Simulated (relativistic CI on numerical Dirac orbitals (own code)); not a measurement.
# Dy²⁺: one ion under different settings

How much do the settings matter for Dy²⁺? One ion, several inputs.

Method: Dirac-Coulomb-Breit CI, KLI orbitals optimised for each configuration, model QED (radiative potential, 1s self-energy scaled to tabulated hydrogen-like ionisation energies), numerical settings as typed. Code: relativistic CI on numerical Dirac orbitals (own code) version 3.

## (1) The system

* ion: Dy²⁺ (Dy III)
* nuclear charge: 66
* electrons: 64
* isotope: A = 164

## (2) An attempt

The run's settings:

```ini
atom Dy  Z=66  charge=2  electrons=64
nucleus A=164  rms_radius_fm=5.2218
hamiltonian dirac-coulomb  breit=on  qed=on  c_scale=1
orbitals kli  potential=per-configuration
slater_scale 1
correlation none
mixing on
grid step=0.0125 r_max=5.37
scf mixing=0.4 start=green max_iterations=150 tolerance=2e-08 node_fill=0.05
configurations
  [Xe] 4f10
  [Kr] 4d10 4f12 5s2 5p4
end
```

Started as:

```console
$ python run_levels.py task.json out
```

One command runs all members of the session, one after another, from task.json.

Main fields of the result record, rounded:

```text
status: not_converged
warnings: ["orbital 5s not found"]
scf_steps of the first configuration [iteration, E_Ha, residual, outer_eigenvalue_Ha]:
  - [1, -12133.36003, 2.84, -3.071]
  - [2, -12159.66451, 0.605, -1.918]
  - [3, -12160.58771, 0.262, -1.745]
  - [4, -12160.8247, 0.181, -1.731]
  - [5, -12160.88432, 0.0408, -1.704]
  - [6, -12160.87375, 0.0217, -1.71]
  - [7, -12160.87881, 0.0029, -1.714]
  - [8, -12160.87953, 0.000153, -1.714]
  - [9, -12160.87959, 0.000184, -1.714]
  - [10, -12160.87955, 1.18e-05, -1.714]
  - [11, -12160.87955, 4.71e-07, -1.714]
  - [12, -12160.87955, 6.32e-07, -1.714]
  - [13, -12160.87955, 1.06e-08, -1.714]
```

Wall time 0.088 s (1 thread, shared host).

Diagnosis: the run ended without a result. An orbital is not bound on this grid with the right number of nodes. The input had end of the grid 5.37. The cure is to let the grid reach far enough, with the usual settings.

## (3) A try

Settings: those of step 2 with these lines changed.

```diff
@@ -7,4 +7,4 @@
 mixing on
-grid step=0.0125 r_max=5.37
-scf mixing=0.4 start=green max_iterations=150 tolerance=2e-08 node_fill=0.05
+grid step=0.0125 r_max=67.1
+scf mixing=0.4 start=green max_iterations=2 tolerance=2e-08 node_fill=0.05
 configurations
```

Main fields:

```text
status: not_converged
warnings: ["SCF of 1s2 2s2 2p6 3s2 3p6 3d10 4s2 4p6 4d10 4f10 5s2 5p6 did not converge"]
scf_steps of the first configuration [iteration, E_Ha, residual, outer_eigenvalue_Ha]:
  - [1, -12133.36003, 2.84, -3.071]
  - [2, -12159.6645, 0.605, -1.918]
```

Run time: 0.021 s. Hardware: 1 thread, shared host.

Diagnosis: the run ended without a result. The SCF ran into its iteration limit before the residual met the tolerance. The input had iteration limit 2. The cure is to restore the usual settings of the SCF.

## (4) The mended input

Settings: those of step 3 with these lines changed.

```diff
@@ -8,3 +8,3 @@
 grid step=0.0125 r_max=67.1
-scf mixing=0.4 start=green max_iterations=2 tolerance=2e-08 node_fill=0.05
+scf mixing=0.4 start=green max_iterations=150 tolerance=2e-08 node_fill=0.05
 configurations
```

Main fields:

```text
status: converged
levels [i, E_cm, J2, conf, term, w_term, w_jj]:
  - [0, 0, 16, "4f10 5p6", "5I", 0.9505, 0.5468]
  - [1, 4137.7857, 14, "4f10 5p6", "5I", 0.9778, 0.7411]
  - [2, 7168.9197, 12, "4f10 5p6", "5I", 0.9699, 0.6473]
  - [3, 9458.2209, 10, "4f10 5p6", "5I", 0.9486, 0.3747]
  - [4, 11241.086, 8, "4f10 5p6", "5I", 0.9327, 0.3814]
  - [5, 17891.522, 10, "4f10 5p6", "5F", 0.822, 0.4423]
  - [6, 20398.81, 4, "4f10 5p6", "5S", 0.7743, 0.3719]
  - [7, 20548.914, 16, "4f10 5p6", "3K", 0.7936, 0.4191]
  - [8, 20563.038, 8, "4f10 5p6", "5F", 0.9338, 0.4541]
  - [9, 22235.604, 6, "4f10 5p6", "5F", 0.9202, 0.6158]
  - [10, 22728.987, 4, "4f10 5p6", "5F", 0.7068, 0.4648]
  - [11, 23691.344, 2, "4f10 5p6", "5F", 0.8254, 0.5795]
  - [12, 24554.692, 14, "4f10 5p6", "3K", 0.8889, 0.4973]
  - [13, 25021.777, 12, "4f10 5p6", "3H", 0.5561, 0.4189]
  - "... 16 more rows left out ..."
total_energy [Ha]: -12141.836373
n_levels_all: 278
overlap: 1.57453e-11
scf_iterations: [14, 14]
orbital_energies [Ha]: {"1s": -1968.39, "2s": -328.255, "2p1/2": -312.14, "2p3/2": -282.811, "3s": -73.7338, "3p1/2": -66.7281, "3p3/2": -60.6263, "3d3/2": -48.6229, "3d5/2": -47.2919, "4s": -15.2859, "4p1/2": -12.5208, "4p3/2": -11.1715, "4d3/2": -6.62177, "4d5/2": -6.37791, "5s": -2.63106, "4f5/2": -0.983449, "4f7/2": -0.951183, "5p1/2": -1.88705, "5p3/2": -1.71436}
configurations [conf, odd, states, E_av_Ha, breit_Ha, qed_Ha]:
  - ["4f10 5p6", 0, 1001, -12160.87933, 11.53, 7.748]
  - ["4f12 5p4", 0, 1365, -12158.80899, 11.52, 7.747]
scf_steps of the first configuration [iteration, E_Ha, residual, outer_eigenvalue_Ha]:
  - [1, -12133.36003, 2.84, -3.071]
  - [2, -12159.6645, 0.605, -1.918]
  - [3, -12160.58737, 0.262, -1.745]
  - [4, -12160.82925, 0.173, -1.732]
  - [5, -12160.88418, 0.0392, -1.704]
  - [6, -12160.8767, 0.0136, -1.708]
  - [7, -12160.87858, 0.0029, -1.714]
  - [8, -12160.87931, 0.000138, -1.714]
  - [9, -12160.87935, 9.5e-05, -1.714]
  - [10, -12160.87933, 5.38e-06, -1.714]
  - [11, -12160.87933, 4.96e-06, -1.714]
  - [12, -12160.87933, 1.3e-07, -1.714]
  - [13, -12160.87933, 3.24e-08, -1.714]
  - [14, -12160.87933, 5.06e-10, -1.714]
```

Wall time 0.34 s (1 thread, shared host).

## (5) Grid step 0.008, nuclear radius 6.7883, Breit term off

The run's settings:

```ini
atom Dy  Z=66  charge=2  electrons=64
nucleus A=164  rms_radius_fm=6.7883
hamiltonian dirac-coulomb  breit=off  qed=on  c_scale=1
orbitals kli  potential=per-configuration
slater_scale 1
correlation none
mixing on
grid step=0.008 r_max=67.1
scf mixing=0.4 start=green max_iterations=150 tolerance=2e-08 node_fill=0.05
configurations
  [Xe] 4f10
  [Kr] 4d10 4f12 5s2 5p4
end
```

Main fields:

```text
status: converged
levels [i, E_cm, J2, conf, term, w_term]:
  - [0, 0, 16, "4f10 5p6", "5I", 0.9439]
  - [1, 4332.6696, 14, "4f10 5p6", "5I", 0.9748]
  - [2, 7456.0719, 12, "4f10 5p6", "5I", 0.965]
  - [3, 9784.9172, 10, "4f10 5p6", "5I", 0.9394]
  - [4, 11599.798, 8, "4f10 5p6", "5I", 0.9228]
  - [5, 17720.714, 10, "4f10 5p6", "5F", 0.8004]
  - [6, 20210.262, 4, "4f10 5p6", "5S", 0.7311]
  - [7, 20556.292, 8, "4f10 5p6", "5F", 0.9264]
  - "... 22 more rows left out ..."
total_energy [Ha]: -12152.750001
n_levels_all: 278
overlap: 6.77621e-13
scf_iterations: [14, 13]
orbital_energies [Ha]: {"1s": -1968.13, "2s": -328.221, "2p1/2": -312.141, "2p3/2": -282.812, "3s": -73.7266, "3p1/2": -66.7282, "3p3/2": -60.6267, "3d3/2": -48.6233, "3d5/2": -47.2922, "4s": -15.2842, "4p1/2": -12.5208, "4p3/2": -11.1716, "4d3/2": -6.62185, "4d5/2": -6.37798, "5s": -2.63079, "4f5/2": -0.983488, "4f7/2": -0.951221, "5p1/2": -1.88706, "5p3/2": -1.71438}
configurations [conf, odd, states, E_av_Ha, breit_Ha, qed_Ha]:
  - ["4f10 5p6", 0, 1001, -12160.25252, 0, 7.737]
  - ["4f12 5p4", 0, 1365, -12158.1822, 0, 7.736]
scf_steps of the first configuration [iteration, E_Ha, residual, outer_eigenvalue_Ha]:
  - [1, -12132.73566, 2.84, -3.071]
  - [2, -12159.0379, 0.605, -1.918]
  - [3, -12159.9606, 0.262, -1.745]
  - [4, -12160.20248, 0.173, -1.732]
  - [5, -12160.25736, 0.0391, -1.704]
  - [6, -12160.24989, 0.0136, -1.708]
  - [7, -12160.25177, 0.00287, -1.714]
  - [8, -12160.25251, 0.000106, -1.714]
  - [9, -12160.25253, 0.000101, -1.714]
  - [10, -12160.25252, 1.51e-05, -1.714]
  - [11, -12160.25252, 5.35e-06, -1.714]
  - [12, -12160.25252, 1.22e-07, -1.714]
  - [13, -12160.25252, 7.58e-08, -1.714]
  - [14, -12160.25252, 1.29e-09, -1.714]
```

Wall time 0.43 s (1 thread, shared host).

The changed nuclear radius is not that of the isotope named.

## (6) Breit term off

The run's settings:

```ini
atom Dy  Z=66  charge=2  electrons=64
nucleus A=164  rms_radius_fm=5.2218
hamiltonian dirac-coulomb  breit=off  qed=on  c_scale=1
orbitals kli  potential=per-configuration
slater_scale 1
correlation none
mixing on
grid step=0.0125 r_max=67.1
scf mixing=0.4 start=green max_iterations=150 tolerance=2e-08 node_fill=0.05
configurations
  [Xe] 4f10
  [Kr] 4d10 4f12 5s2 5p4
end
```

Main fields:

```text
status: converged
levels [i, E_cm, J2, conf, term, w_term]:
  - [0, 0, 16, "4f10 5p6", "5I", 0.9439]
  - [1, 4332.544, 14, "4f10 5p6", "5I", 0.9748]
  - [2, 7455.8634, 12, "4f10 5p6", "5I", 0.965]
  - [3, 9784.6503, 10, "4f10 5p6", "5I", 0.9394]
  - [4, 11599.484, 8, "4f10 5p6", "5I", 0.9228]
  - [5, 17720.417, 10, "4f10 5p6", "5F", 0.8004]
  - [6, 20209.908, 4, "4f10 5p6", "5S", 0.7311]
  - [7, 20555.911, 8, "4f10 5p6", "5F", 0.9264]
  - "... 22 more rows left out ..."
total_energy [Ha]: -12153.366161
n_levels_all: 278
overlap: 1.57453e-11
scf_iterations: [14, 14]
orbital_energies [Ha]: {"1s": -1968.39, "2s": -328.255, "2p1/2": -312.14, "2p3/2": -282.811, "3s": -73.7338, "3p1/2": -66.7281, "3p3/2": -60.6263, "3d3/2": -48.6229, "3d5/2": -47.2919, "4s": -15.2859, "4p1/2": -12.5208, "4p3/2": -11.1715, "4d3/2": -6.62177, "4d5/2": -6.37791, "5s": -2.63106, "4f5/2": -0.983449, "4f7/2": -0.951183, "5p1/2": -1.88705, "5p3/2": -1.71436}
configurations [conf, odd, states, E_av_Ha, breit_Ha, qed_Ha]:
  - ["4f10 5p6", 0, 1001, -12160.87933, 0, 7.748]
  - ["4f12 5p4", 0, 1365, -12158.80899, 0, 7.747]
scf_steps of the first configuration [iteration, E_Ha, residual, outer_eigenvalue_Ha]:
  - [1, -12133.36003, 2.84, -3.071]
  - [2, -12159.6645, 0.605, -1.918]
  - [3, -12160.58737, 0.262, -1.745]
  - [4, -12160.82925, 0.173, -1.732]
  - [5, -12160.88418, 0.0392, -1.704]
  - [6, -12160.8767, 0.0136, -1.708]
  - [7, -12160.87858, 0.0029, -1.714]
  - [8, -12160.87931, 0.000138, -1.714]
  - [9, -12160.87935, 9.5e-05, -1.714]
  - [10, -12160.87933, 5.38e-06, -1.714]
  - [11, -12160.87933, 4.96e-06, -1.714]
  - [12, -12160.87933, 1.3e-07, -1.714]
  - [13, -12160.87933, 3.24e-08, -1.714]
  - [14, -12160.87933, 5.06e-10, -1.714]
```

Wall time 0.31 s (1 thread, shared host).

## (7) Node fill 0.5, tolerance 0.0001

The run's settings:

```ini
atom Dy  Z=66  charge=2  electrons=64
nucleus A=164  rms_radius_fm=5.2218
hamiltonian dirac-coulomb  breit=on  qed=on  c_scale=1
orbitals kli  potential=per-configuration
slater_scale 1
correlation none
mixing on
grid step=0.0125 r_max=67.1
scf mixing=0.4 start=green max_iterations=150 tolerance=0.0001 node_fill=0.5
configurations
  [Xe] 4f10
  [Kr] 4d10 4f12 5s2 5p4
end
```

Main fields:

```text
status: converged
levels [i, E_cm, J2, conf, term, w_term]:
  - [0, 0, 16, "4f10 5p6", "5I", 0.9331]
  - [1, 4872.2246, 14, "4f10 5p6", "5I", 0.9701]
  - [2, 8284.6952, 12, "4f10 5p6", "5I", 0.9539]
  - [3, 10787.344, 10, "4f10 5p6", "5I", 0.9169]
  - [4, 12764.679, 8, "4f10 5p6", "5I", 0.9013]
  - [5, 17478.478, 10, "4f10 5p6", "5F", 0.7564]
  - [6, 20126.818, 4, "4f10 5p6", "5S", 0.6374]
  - [7, 20282.815, 16, "4f10 5p6", "3K", 0.7409]
  - "... 22 more rows left out ..."
total_energy [Ha]: -12141.751133
n_levels_all: 278
overlap: 1.29206e-11
scf_iterations: [9, 12]
orbital_energies [Ha]: {"1s": -1965.11, "2s": -326.765, "2p1/2": -310.456, "2p3/2": -281.244, "3s": -73.1361, "3p1/2": -66.0858, "3p3/2": -60.0256, "3d3/2": -47.9677, "3d5/2": -46.6531, "4s": -15.1155, "4p1/2": -12.3427, "4p3/2": -11.0049, "4d3/2": -6.45562, "4d5/2": -6.21557, "5s": -2.54486, "4f5/2": -0.863111, "4f7/2": -0.832641, "5p1/2": -1.80577, "5p3/2": -1.63732}
configurations [conf, odd, states, E_av_Ha, breit_Ha, qed_Ha]:
  - ["4f10 5p6", 0, 1001, -12160.74608, 11.49, 7.742]
  - ["4f12 5p4", 0, 1365, -12158.67113, 11.48, 7.741]
scf_steps of the first configuration [iteration, E_Ha, residual, outer_eigenvalue_Ha]:
  - [1, -12133.36003, 2.98, -3.071]
  - [2, -12159.90601, 0.641, -1.876]
  - [3, -12160.47472, 0.285, -1.696]
  - [4, -12160.85341, 0.206, -1.658]
  - [5, -12160.78436, 0.0401, -1.631]
  - [6, -12160.72966, 0.0168, -1.63]
  - [7, -12160.74073, 0.00555, -1.637]
  - [8, -12160.74558, 0.000632, -1.637]
  - [9, -12160.74608, 4.85e-05, -1.637]
```

Run time: 0.29 s. Hardware: 1 thread, shared host.

## (8) QED terms off

The run's settings:

```ini
atom Dy  Z=66  charge=2  electrons=64
nucleus A=164  rms_radius_fm=5.2218
hamiltonian dirac-coulomb  breit=on  qed=off  c_scale=1
orbitals kli  potential=per-configuration
slater_scale 1
correlation none
mixing on
grid step=0.0125 r_max=67.1
scf mixing=0.4 start=green max_iterations=150 tolerance=2e-08 node_fill=0.05
configurations
  [Xe] 4f10
  [Kr] 4d10 4f12 5s2 5p4
end
```

Main fields:

```text
status: converged
levels [i, E_cm, J2, conf, term, w_term]:
  - [0, 0, 16, "4f10 5p6", "5I", 0.9509]
  - [1, 4117.0547, 14, "4f10 5p6", "5I", 0.978]
  - [2, 7135.9452, 12, "4f10 5p6", "5I", 0.9702]
  - [3, 9417.3857, 10, "4f10 5p6", "5I", 0.9491]
  - [4, 11193.94, 8, "4f10 5p6", "5I", 0.9334]
  - [5, 17886.243, 10, "4f10 5p6", "5F", 0.8234]
  - [6, 20385.926, 4, "4f10 5p6", "5S", 0.7771]
  - [7, 20538.526, 16, "4f10 5p6", "3K", 0.7948]
  - "... 22 more rows left out ..."
total_energy [Ha]: -12149.584207
n_levels_all: 278
overlap: 1.57453e-11
scf_iterations: [14, 14]
orbital_energies [Ha]: {"1s": -1968.39, "2s": -328.255, "2p1/2": -312.14, "2p3/2": -282.811, "3s": -73.7338, "3p1/2": -66.7281, "3p3/2": -60.6263, "3d3/2": -48.6229, "3d5/2": -47.2919, "4s": -15.2859, "4p1/2": -12.5208, "4p3/2": -11.1715, "4d3/2": -6.62177, "4d5/2": -6.37791, "5s": -2.63106, "4f5/2": -0.983449, "4f7/2": -0.951183, "5p1/2": -1.88705, "5p3/2": -1.71436}
configurations [conf, odd, states, E_av_Ha, breit_Ha, qed_Ha]:
  - ["4f10 5p6", 0, 1001, -12160.87933, 11.53, 0]
  - ["4f12 5p4", 0, 1365, -12158.80899, 11.52, 0]
scf_steps of the first configuration [iteration, E_Ha, residual, outer_eigenvalue_Ha]:
  - [1, -12133.36003, 2.84, -3.071]
  - [2, -12159.6645, 0.605, -1.918]
  - [3, -12160.58737, 0.262, -1.745]
  - [4, -12160.82925, 0.173, -1.732]
  - [5, -12160.88418, 0.0392, -1.704]
  - [6, -12160.8767, 0.0136, -1.708]
  - [7, -12160.87858, 0.0029, -1.714]
  - [8, -12160.87931, 0.000138, -1.714]
  - [9, -12160.87935, 9.5e-05, -1.714]
  - [10, -12160.87933, 5.38e-06, -1.714]
  - [11, -12160.87933, 4.96e-06, -1.714]
  - [12, -12160.87933, 1.3e-07, -1.714]
  - [13, -12160.87933, 3.24e-08, -1.714]
  - [14, -12160.87933, 5.06e-10, -1.714]
```

Run time: 0.28 s. Hardware: 1 thread, shared host.

## (9) Comparison

| setting | total energy less usual (Ha) | largest shift of a level among the lowest eight of both runs, same label and place (cm⁻¹) | SCF iterations | time | lowest level | kind of change |
| --- | --- | --- | --- | --- | --- | --- |
| usual | 0 | 0 | 28 | 0.34 s | 4f10 5p6 5I8 | - |
| grid step 0.008, nuclear radius 6.7883, Breit term off | -10.9 | 359 | 27 | 0.43 s | 4f10 5p6 5I8 | unphysical constant |
| Breit term off | -11.5 | 358 | 28 | 0.31 s | 4f10 5p6 5I8 | model term |
| node fill 0.5, tolerance 0.0001 | 0.0852 | 1520 | 21 | 0.29 s | 4f10 5p6 5I8 | numerical |
| QED terms off | -7.75 | 47.1 | 28 | 0.28 s | 4f10 5p6 5I8 | model term |

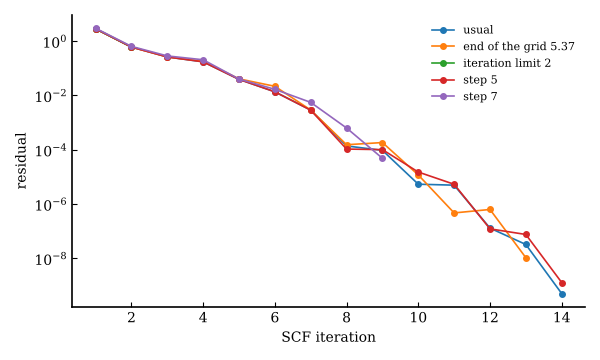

Residual of the first configuration's SCF.

## (10) Results

| quantity | value |
| --- | --- |
| lowest level, usual settings | 4f10 5p6 5I8 |
| total energy | -12141.8364 Ha |
| first excitation | 4137.8 cm⁻¹ |
| runs without a result | 2 |

In words: Among the runs whose levels can be followed, they move most under «node fill 0.5, tolerance 0.0001» (numerical), by up to 1520 cm⁻¹. Only the listed configurations are in the model. In a near-neutral ion this small CI can misplace whole configurations by 10,000 cm⁻¹ or more, above all where the count of f electrons changes.
